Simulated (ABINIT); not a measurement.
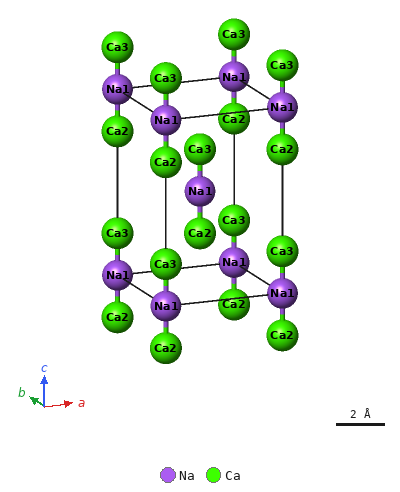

The structure (ball-and-stick view of the cell 2 times as large as that of the calculation, set on its symmetry axes, seen slightly off an axis; atoms are numbered from 1 in the order of the input). An atom can appear more than once, as a periodic image. Near neighbours in the periodic cell (some may lie outside the picture): Na has 2 Ca at 1.85 Å; Ca has 1 Na at 1.85 Å.

Positron calculation, with input and output: NaCa2 (part 1 of 2)

- system: NaCa2 (I4/mmm, 3 atoms in the cell)
- method: Kohn-Sham DFT of a periodic cell, LDA-Teter, JTH PAW LDA v2.0, no spin polarisation (ABINIT 10.8.3)

The structure was built on a prototype by a generator; it need not be a known phase. Some settings of this run were made unusual or wrong on purpose. The geometry was changed: volume scaled by 0.96.

Input file:
```
# Datasets
ndtset 2

# Pseudopotentials
pp_dirpath "./"
pseudos "Na.LDA_PW-JTH.xml, Ca.LDA_PW-JTH.xml"

# Structure
acell 10.5273482191 10.5273482191 10.5273482191
rprim
    -0.4803605949     0.4803605949     0.7338306329
     0.4803605949    -0.4803605949     0.7338306329
     0.4803605949     0.4803605949    -0.7338306329
ntypat 2
znucl 11 20
natom 3
typat 1 2 2
chkprim 0
chksymtnons 0
tolsym 1.0e-6
xred
            0.0            0.0            0.0
   0.7738620200   0.7738620200            0.0
   0.2261379800   0.2261379800            0.0

# Plane-wave basis
ecut 40.0
pawecutdg 62.0

# Exchange and correlation
ixc 1

# SCF cycle
nstep 60

# Output
iomode 3
prteig 0
prtebands 0
prtwf 0

# Dataset 1: electrons
kptopt1 1
ngkpt1 5 5 5
nshiftk1 1
shiftk1 0.0 0.0 0.0
nband1 19
occopt1 7
tsmear1 0.1 eV
tolvrs1 1.0e-10
prtden1 1

# Dataset 2: positron in the electrons' density
positron2 1
ixcpositron2 11
getden2 1
kptopt2 0
nkpt2 1
kpt2 0.0 0.0 0.0
nband2 8
occopt2 1
posocc2 1.0
toldfe2 1.0e-7
nline2 10
nnsclo2 2
optforces2 0
optstress2 0
prtden2 0
```

Hardware: 1 thread of Arm Neoverse V1, 112 GiB of memory available, shared host.

Launch command:
```bash
abinit run.abi > log 2>&1
```

What the program printed:
```
.Version 10.8.3 of ABINIT
 DATASET    1 : space group I4/m m m (#139); Bravais tI (body-center tetrag.)
================================================================================
 Values of the parameters that define the memory need for DATASET  1.
     intxc =       0    ionmov =       0      iscf =      17    lmnmax =      18
     lnmax =       6     mgfft =      60  mpssoang =       3    mqgrid =    3001
     natom =       3  nloc_mem =       2    nspden =       1   nspinor =       1
    nsppol =       1      nsym =      16    n1xccc =       1    ntypat =       2
    occopt =       7   xclevel =       1
       mpw =        9598          nfft =      216000          nkpt =          18
 PAW method is used; the additional fine FFT grid is defined by:
   mgfftf=        80    nfftf =    512000
================================================================================
================================================================================

 DATASET    2 : space group I4/m m m (#139); Bravais tI (body-center tetrag.)
================================================================================
 Values of the parameters that define the memory need for DATASET  2.
     intxc =       0    ionmov =       0      iscf =      17    lmnmax =      18
     lnmax =       6     mgfft =      60  mpssoang =       3    mqgrid =    3001
     natom =       3  nloc_mem =       2    nspden =       1   nspinor =       1
    nsppol =       1      nsym =      16    n1xccc =       1    ntypat =       2
    occopt =       1   xclevel =       1
       mpw =        4761          nfft =      216000          nkpt =           1
 PAW method is used; the additional fine FFT grid is defined by:
   mgfftf=        80    nfftf =    512000
================================================================================
================================================================================

--------------------------------------------------------------------------------
------------- Echo of variables that govern the present computation ------------
--------------------------------------------------------------------------------
 -outvars: echo values of preprocessed input variables --------
            acell      1.0527348219E+01  1.0527348219E+01  1.0527348219E+01 Bohr
              amu      2.29897680E+01  4.00780000E+01
          chkprim           0
      chksymtnons           0
             ecut      4.00000000E+01 Hartree
           getden1          0
           getden2          1
      ixcpositron1          1
      ixcpositron2         11
           jdtset        1    2
           kptopt1          1
           kptopt2          0
         kptrlatt        5    0    0      0    5    0      0    0    5
          kptrlen1     5.05692325E+01
          kptrlen2     3.00000000E+01
            natom           3
            nband1         19
            nband2          8
           ndtset           2
            ngfft          60      60      60
          ngfftdg          80      80      80
             nkpt1         18
             nkpt2          1
            nline1          4
            nline2         10
           nnsclo1          0
           nnsclo2          2
            nstep          60
             nsym          16
           ntypat           2
           occopt1          7
           occopt2          1
        optforces1          2
        optforces2          0
        optstress1          1
        optstress2          0
        pawecutdg      6.20000000E+01 Hartree
         positron1          0
         positron2          1
           prtden1          1
           prtden2          0
        prtebands           0
           prteig           0
            prtwf           0
            rprim     -4.8036059490E-01  4.8036059490E-01  7.3383063290E-01
                       4.8036059490E-01 -4.8036059490E-01  7.3383063290E-01
                       4.8036059490E-01  4.8036059490E-01 -7.3383063290E-01
           shiftk1     0.00000000E+00  0.00000000E+00  0.00000000E+00
           shiftk2     5.00000000E-01  5.00000000E-01  5.00000000E-01
          spgroup         139
           toldfe1     0.00000000E+00 Hartree
           toldfe2     1.00000000E-07 Hartree
           tolsym      1.00000000E-06
           tolvrs1     1.00000000E-10
           tolvrs2     0.00000000E+00
           tsmear1     3.67493222E-03 Hartree
           tsmear2     1.00000000E-02 Hartree
            typat      1  2  2
           useylm           1
           xangst      0.0000000000E+00  0.0000000000E+00  0.0000000000E+00
                      -2.7250518770E-16  1.7059810246E-16  6.3271697542E+00
                      -2.2849008753E-17 -6.9302823959E-18  1.8489257133E+00
            xcart      0.0000000000E+00  0.0000000000E+00  0.0000000000E+00
                      -5.1496017264E-16  3.2238369125E-16  1.1956617987E+01
                      -4.3178368793E-17 -1.3096335703E-17  3.4939632253E+00
             xred      0.0000000000E+00  0.0000000000E+00  0.0000000000E+00
                       7.7386202000E-01  7.7386202000E-01 -1.9040874435E-17
                       2.2613798000E-01  2.2613798000E-01 -5.5641248322E-18
            znucl       11.00000   20.00000

================================================================================

 chkinp: Checking input parameters for consistency, jdtset=   1.

 chkinp: Checking input parameters for consistency, jdtset=   2.

================================================================================
== DATASET  1 ==================================================================

--- !DatasetInfo
iteration_state: {dtset: 1, }
dimensions: {natom: 3, nkpt: 18, mband: 19, nsppol: 1, nspinor: 1, nspden: 1, mpw: 9598, }
cutoff_energies: {ecut:  40.0, pawecutdg:  62.0, }
electrons: {nelect:   2.90000000E+01, charge:   0.00000000E+00, occopt:   7.00000000E+00, tsmear:   3.67493222E-03, }
meta: {optdriver: 0, ionmov: 0, optcell: 0, iscf: 17, paral_kgb: 0, }
...

 Exchange-correlation functional for the present dataset will be:
  LDA: new Teter (4/93) with spin-polarized option - ixc=1
  S. Goedecker, M. Teter, J. Huetter, PRB 54, 1703 (1996)

 Real(R)+Recip(G) space primitive vectors, cartesian coordinates (Bohr,Bohr^-1):
 R(1)= -5.0569233  5.0569233  7.7252906  G(1)=  0.0000000  0.0988744  0.0647225
 R(2)=  5.0569233 -5.0569233  7.7252906  G(2)=  0.0988744  0.0000000  0.0647225
 R(3)=  5.0569233  5.0569233 -7.7252906  G(3)=  0.0988744  0.0988744  0.0000000
 Unit cell volume ucvol=  7.9021914E+02 bohr^3
 Angles (23,13,12)=  1.22582089E+02  1.22582089E+02  8.55830035E+01 degrees

 Coarse grid specifications (used for wave-functions):

 getcut: wavevector=  0.0000  0.0000  0.0000  ngfft=  60  60  60
         ecut(hartree)=     40.000   => boxcut(ratio)=   2.00198

 Fine grid specifications (used for densities):

 getcut: wavevector=  0.0000  0.0000  0.0000  ngfft=  80  80  80
         ecut(hartree)=     62.000   => boxcut(ratio)=   2.14429

--- Pseudopotential description ------------------------------------------------
- pspini: atom type   1  psp file is ./Na.LDA_PW-JTH.xml
 Pseudopotential format is: paw10
 basis_size (lnmax)=  4 (lmn_size=  8), orbitals=   0   0   1   1
 Spheres core radius: rc_sph= 1.60198715
 Shapefunction is SIN type: shapef(r)=[sin(pi*r/rshp)/(pi*r/rshp)]**2
 Radius for shape functions =  1.40530451
 Compensation charge density is not taken into account in XC energy/potential

- pspini: atom type   2  psp file is ./Ca.LDA_PW-JTH.xml
 Pseudopotential format is: paw10
 basis_size (lnmax)=  6 (lmn_size= 18), orbitals=   0   0   1   1   2   2
 Spheres core radius: rc_sph= 1.91415326
 Shapefunction is SIN type: shapef(r)=[sin(pi*r/rshp)/(pi*r/rshp)]**2
 Radius for shape functions =  1.70813664
 Compensation charge density is not taken into account in XC energy/potential

   1.45520689E+03                                ecore*ucvol(ha*bohr**3)
--------------------------------------------------------------------------------

================================================================================

--- !BeginCycle
iteration_state: {dtset: 1, }
solver: {iscf: 17, nstep: 60, nline: 4, wfoptalg: 10, }
tolerances: {tolvrs: 1.00E-10, }
...

     iter   Etot(hartree)      deltaE(h)  residm     nres2
 ETOT  1  -121.22779848621    -1.212E+02 6.793E+00 1.428E+01
 ETOT  2  -121.89243887301    -6.646E-01 1.317E-01 4.877E+00
 ETOT  3  -121.89913554260    -6.697E-03 1.955E-01 9.790E-01
 ETOT  4  -121.90203515331    -2.900E-03 2.864E-02 1.757E-01
 ETOT  5  -121.90249403858    -4.589E-04 2.550E-02 6.970E-03
 ETOT  6  -121.90269092358    -1.969E-04 2.479E-02 2.085E-03
 ETOT  7  -121.90271582465    -2.490E-05 1.897E-03 8.436E-05
 ETOT  8  -121.90272166542    -5.841E-06 4.110E-03 1.382E-05
 ETOT  9  -121.90272310890    -1.443E-06 8.602E-04 1.786E-06
 ETOT 10  -121.90272333349    -2.246E-07 1.301E-03 1.853E-07
 ETOT 11  -121.90272338321    -4.972E-08 3.895E-04 3.293E-08
 ETOT 12  -121.90272339474    -1.153E-08 1.019E-03 4.815E-09
 ETOT 13  -121.90272339714    -2.402E-09 3.953E-04 2.238E-09
 ETOT 14  -121.90272339772    -5.784E-10 3.953E-04 1.948E-10
 ETOT 15  -121.90272339789    -1.733E-10 1.101E-03 1.569E-10
 ETOT 16  -121.90272339792    -2.926E-11 4.031E-04 2.140E-11

 At SCF step   16       nres2   =  2.14E-11 < tolvrs=  1.00E-10 =>converged.

 Cartesian components of stress tensor (hartree/bohr^3)
  sigma(1 1)=  1.80187656E-04  sigma(3 2)=  0.00000000E+00
  sigma(2 2)=  1.80187656E-04  sigma(3 1)=  0.00000000E+00
  sigma(3 3)= -1.48859854E-03  sigma(2 1)=  0.00000000E+00

--- !ResultsGS
iteration_state: {dtset: 1, }
comment   : Summary of ground state results
lattice_vectors:
- [ -5.0569233,   5.0569233,   7.7252906, ]
- [  5.0569233,  -5.0569233,   7.7252906, ]
- [  5.0569233,   5.0569233,  -7.7252906, ]
lattice_lengths: [  10.52735,   10.52735,   10.52735, ]
lattice_angles: [122.582, 122.582,  85.583, ] # degrees, (23, 13, 12)
lattice_volume:   7.9021914E+02
convergence: {deltae: -2.926E-11, res2:  2.140E-11, residm:  4.031E-04, diffor: null, }
etotal    :  -1.21902723E+02
entropy   :   0.00000000E+00
fermie    :   7.98947901E-02
cartesian_stress_tensor: # hartree/bohr^3
- [  1.80187656E-04,   0.00000000E+00,   0.00000000E+00, ]
- [  0.00000000E+00,   1.80187656E-04,   0.00000000E+00, ]
- [  0.00000000E+00,   0.00000000E+00,  -1.48859854E-03, ]
pressure_GPa:   1.1064E+01
xred      :
- [  0.0000E+00,   0.0000E+00,   0.0000E+00, Na]
- [  7.7386E-01,   7.7386E-01,  -1.9041E-17, Ca]
- [  2.2614E-01,   2.2614E-01,  -5.5641E-18, Ca]
cartesian_forces: # hartree/bohr
- [ -0.00000000E+00,   9.25185854E-18,   9.25185854E-18, ]
- [  1.45834578E-18,   3.84657799E-17,  -1.94044533E-01, ]
- [ -1.45834578E-18,  -4.77176385E-17,   1.94044533E-01, ]
force_length_stats: {min:   1.30841038E-17, max:   1.94044533E-01, mean:   1.29363022E-01, }
...

 Integrated electronic density in atomic spheres:
 ------------------------------------------------
 Atom  Sphere_radius  Integrated_density
    1        1.60199          7.69857139
    2        1.91415          7.46982645
    3        1.91415          7.46982645

================================================================================

 ----iterations are completed or convergence reached----
```

Run time: the ABINIT run behind this (3 atoms in its input) took 3.2 min of wall time on one thread of Arm Neoverse V1. The machine was shared with other jobs, which can slow a run.
